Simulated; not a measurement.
# Band gap in an electric field: 1T-TiO₂ bilayer, AA

Runs of 1T-TiO₂ bilayer, AA, by LDA; each point is a run of its own.

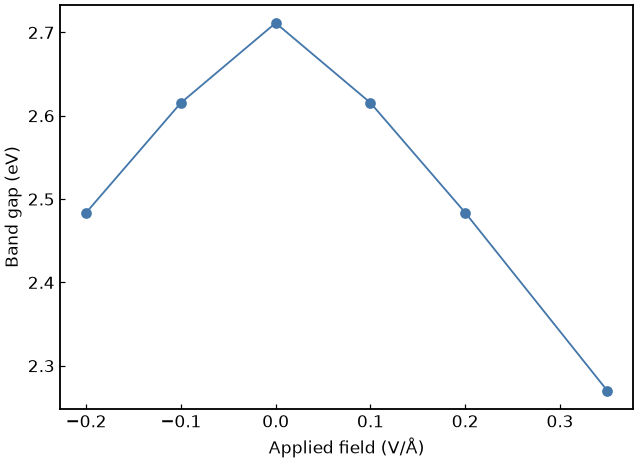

Without a field the gap is 2.71 eV; at 0.35 V/Å it is 2.27 eV.

Values given without a source come from calculations.

Wall times in the study that this comes from, which may hold more runs than are used here (LDA, TiO2, 6 atoms, k-mesh 18×18×1, cutoff 420 eV), all on 2 threads of Arm Neoverse V1, shared host:

| run | runs | wall time |
| --- | --- | --- |
| SCF, bands and DOS | 2 | 48 to 54 s each |
| SCF and bands | 4 | 30 to 32 s each |
